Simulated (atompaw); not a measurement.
## Tm: pseudopotential generation

- system: thulium (Tm, Z = 69), core [Kr] 4d10, reference valence 4f13 5s2 5p6 5d0 6s1 6p0 (an ion of charge +1), valence charge 23.
- method: PAW (atompaw) potential, PBE, non-relativistic, made with atompaw 4.2.0.5

### The input
```
Tm 69
GGA-PBE loggrid 2001 logderivrange -6 5 276
6 6 5 4 0 0
6 0 1
6 1 0
5 2 0
4 3 13
0 0 0
c
c
c
c
v
v
c
c
c
v
v
c
c
v
v
3
3.00 2.65 2.80 2.06
n
n
y
0.45
n
y
-0.45
n
custom rrkj gramschmidtortho besselshape
bessel
1.65
2.55
2.70
3.00
3.00
3.00
1.00
1.00
```

The lines that ask for output files, and the closing END, are left off the end of the input.

Run as:
```bash
atompaw < Tm.input > Tm.log
```

### The program's output
```
 Completed calculations for Tm (AE)

 Exchange-correlation type: GGA, Perdew-Burke-Ernzerhof

 Radial integration grid is logarithmic
 r0 =   9.8597753E-05 h =   6.8032450E-03   n =      2001 rmax =   8.0000000E+01

 Non-relativistic calculation

 AEatom converged in 100 iterations
   nz     =  69.00
   delta  =       1.938111427235E-17

 All Electron Orbital energies:
  n  l      occupancy      energy
  1  0      2.0000000E+00 -4.0486838E+03
  2  0      2.0000000E+00 -6.5500344E+02
  3  0      2.0000000E+00 -1.4632398E+02
  4  0      2.0000000E+00 -2.8273823E+01
  5  0      2.0000000E+00 -3.7585292E+00
  6  0      1.0000000E+00 -6.2221206E-01
  2  1      6.0000000E+00 -6.2566899E+02
  3  1      6.0000000E+00 -1.3298767E+02
  4  1      6.0000000E+00 -2.2885620E+01
  5  1      6.0000000E+00 -2.3563998E+00
  6  1      0.0000000E+00 -4.0639557E-01
  3  2      1.0000000E+01 -1.0814108E+02
  4  2      1.0000000E+01 -1.3177237E+01
  5  2      0.0000000E+00 -5.2883309E-01
  4  3      1.3000000E+01 -1.0155514E+00

 Total energy
   Total                    :   -25887.38086001407282

 ---
 Completed calculations for Tm (SC)

 Exchange-correlation type: GGA, Perdew-Burke-Ernzerhof

 Radial integration grid is logarithmic
 r0 =   9.8597753E-05 h =   6.8032450E-03   n =      2001 rmax =   8.0000000E+01

 Non-relativistic calculation

 SCatom converged in   1 iterations
   nz     =  69.00
   delta  =       2.106601173206E-17

 Valence Electron Orbital energies:
  n  l      occupancy      energy
   5  0      2.0000000E+00 -3.7585292E+00
   6  0      1.0000000E+00 -6.2221206E-01
   5  1      6.0000000E+00 -2.3563998E+00
   6  1      0.0000000E+00 -4.0639557E-01
   5  2      0.0000000E+00 -5.2883309E-01
   4  3      1.3000000E+01 -1.0155514E+00

 Total energy
   Total                    :   -25887.38086001582269
   Valence                  :     -923.43679869651862

 PAW parameters:
       lmax =            3
         rc =    3.0126830550679071
        irc =         1519
   rc_shape =    2.6654379793597980
    rc_vloc =    2.8145328804243608
    rc_core =    2.0722557261654742
   Vloc: truncated form - Vps(r)=A.sin(qr)/r for r<rc
   Projector type: RRKJ pseudization + Gram-Schmidt ortho.
   Bessel compensation charge shape zeroed at   2.6654E+00

 Number of basis functions     8
 No.   n  nodes  l      Energy         Cp coeff         Occ
  1    5    4    0   -0.3758529E+01  0.1000000E+01  0.2000000E+01
  2    6    5    0   -0.6222121E+00  0.4664024E+00  0.1000000E+01
  3    5    3    1   -0.2356400E+01  0.1000000E+01  0.6000000E+01
  4    6    4    1   -0.4063956E+00  0.7430180E+00  0.0000000E+00
  5    5    2    2   -0.5288331E+00  0.1000000E+01  0.0000000E+00
  6  999    3    2    0.4500000E+00  0.3631078E+00  0.0000000E+00
  7    4    0    3   -0.1015551E+01  0.1000000E+01  0.1300000E+02
  8  999    1    3   -0.4500000E+00  0.4658511E-01  0.0000000E+00

 Eigenvalues of overlap operator (in the basis of projectors):
    1        7.43681079E-02
    2        1.14045307E-01
    3        9.90988060E-01
    4        1.25252688E+00
    5        2.78234948E+00
    6        3.88325622E+00
    7        9.67547344E+00
    8        9.88309991E+01

 Orbital leakage outside PAW augmentation regions
   orb  is_core?  %out_of_sphere
   1 0    T           0.00
   2 0    T           0.00
   3 0    T           0.00
   4 0    T           0.00
   5 0    F           0.34
   6 0    F          73.85
   2 1    T           0.00
   3 1    T           0.00
   4 1    T           0.00
   5 1    F           1.57
   6 1    F          89.12
   3 2    T           0.00
   4 2    T           0.00
   5 2    F          32.68
   4 3    F           0.27

 Summary of PAW energies
   Total valence energy     :   -923.43679880598643
   Smooth energy            :    185.47430715403067
   One center               :  -1108.91110596001704
   Smooth kinetic           :    188.73376129564571
   Vloc energy              :     16.74886547682599
   Smooth exch-corr         :    -23.11909696527060
   One-center xc            :   -522.02574853598037
```

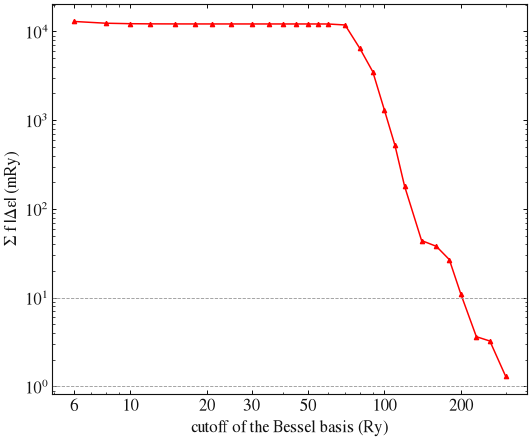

**Figure 1.** The pseudo-atom Hamiltonian at the reference potential is diagonalised in spherical Bessel functions (20 bohr box) up to the cutoff. Curve: occupation-weighted sum of the valence levels' distances from their values at 400 Ry.

- Error at 10 Ry: about 12000 mRy.
- Cutoffs for 10 and 1 mRy in the occupation-weighted sum of levels: 230 Ry and over 300 Ry, on the ladder of cutoffs that was run.

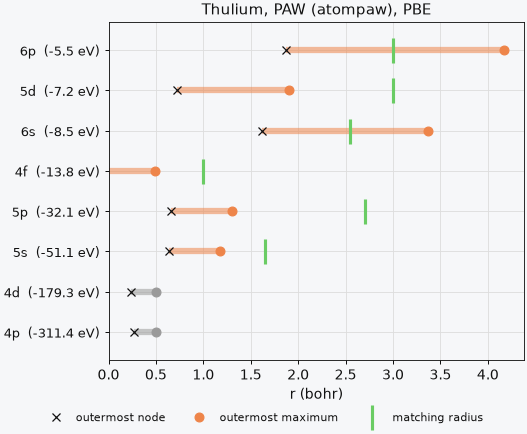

**Figure 2.** Outer shells of the all-electron reference atom: each bar runs from the outermost node (or the nucleus) to the outermost maximum of u(r); the tick is the radius chosen for the pseudo-wave. Shells without a tick have no pseudo-wave of their own. Levels, nodes and maxima are from ld1.x, non-relativistic.

- Radii against the shells: 5s: 1.65 bohr, outside the maximum; 5p: 2.70 bohr, outside the maximum; 4f: 1.00 bohr, outside the maximum; 6s: 2.55 bohr, between node and maximum; 5d: 3.00 bohr, outside the maximum; 6p: 3.00 bohr, between node and maximum.

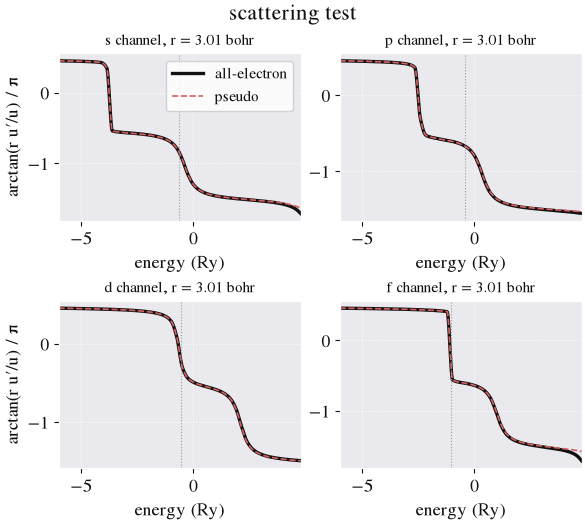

**Figure 3.** Unwrapped phase arctan(r u′/u) in units of π against energy, all-electron (solid) and pseudo (dashed); the pseudo phase is matched to the all-electron one at the reference energy. Here u = r R(r). A near-vertical step is a level narrower than the spacing of the points behind the curves. The dotted line marks the reference energy of the channel.

- Ghost states: the plot shows none: the two phases stay within 0.42 rad of each other in all channels drawn. The separate test gives: no ghost state below the valence levels in the s, p, d, f channels.
- Range over which the phases agree within 0.05 rad: s: up to about 4.1 Ry; p: up to about 4.4 Ry; d: over the whole range drawn; f: up to about 3.7 Ry.

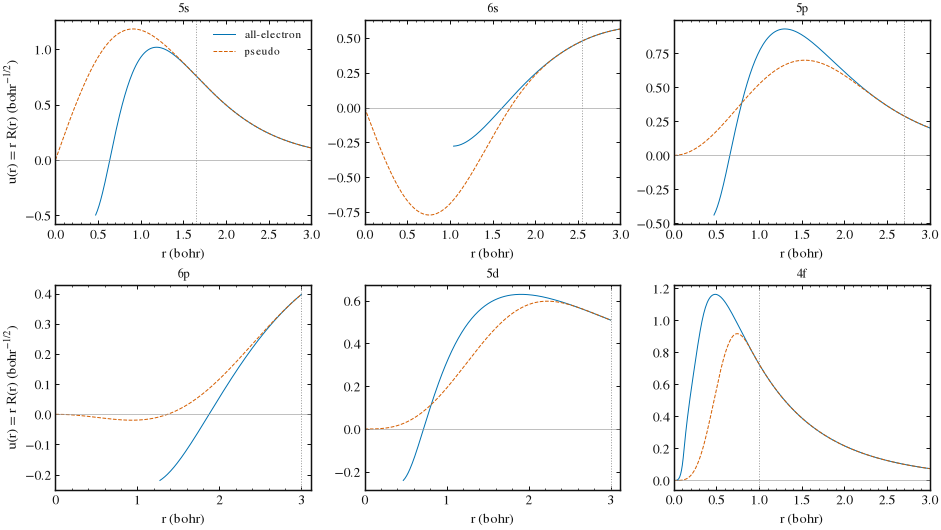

**Figure 4.** Partial waves u(r) = r R(r), all-electron (solid) and pseudo (dashed). Dotted lines mark the matching radii. The innermost oscillations of some all-electron curves aren't drawn. Pseudo-waves: 5s has no node; 6s has a node at about 1.7 bohr; 5p has no node; 6p has a node at about 1.4 bohr; 5d has no node; 4f has no node. A node in 6s and 6p is allowed, since a lower shell of the same l is also in the valence.

### Key numbers

- outcome: generated
- cutoffs needed: 230 Ry and over 300 Ry (the cutoffs, on a coarse ladder, from which the occupation-weighted sum of valence levels, in a spherical-Bessel basis at the reference potential, stays within 10 and 1 mRy of its value at 400 Ry); ghost states and empty shells don't enter this sum
- ghost test: no ghost state below the valence levels in the s, p, d, f channels (spherical-Bessel basis up to 400 Ry, 20 bohr box)
- lowest eigenvalue of the overlap operator S in a Bessel basis (separate test): 0.084 (s channel)
- overlap eigenvalues printed by atompaw (projector basis): 0.0744, 0.114, 0.991, 1.25, 2.78, 3.88, 9.68, 98.8
- share of each valence orbital outside the PAW sphere: 5s 0 %, 6s 74 %, 5p 2 %, 6p 89 %, 5d 33 %, 4f 0 %
- range over which the phases arctan(r u′/u) at the test radius agree within 0.05 rad (a looser test near the poles than one of phase shifts): s: up to about 4.1 Ry; p: up to about 4.4 Ry; d: over the whole range computed; f: up to about 3.7 Ry
- valence energy, all-electron and PAW: −923.4368 and −923.4368 Ry
- hardware: 1 CPU thread, shared host
- wall time: 3.2 s
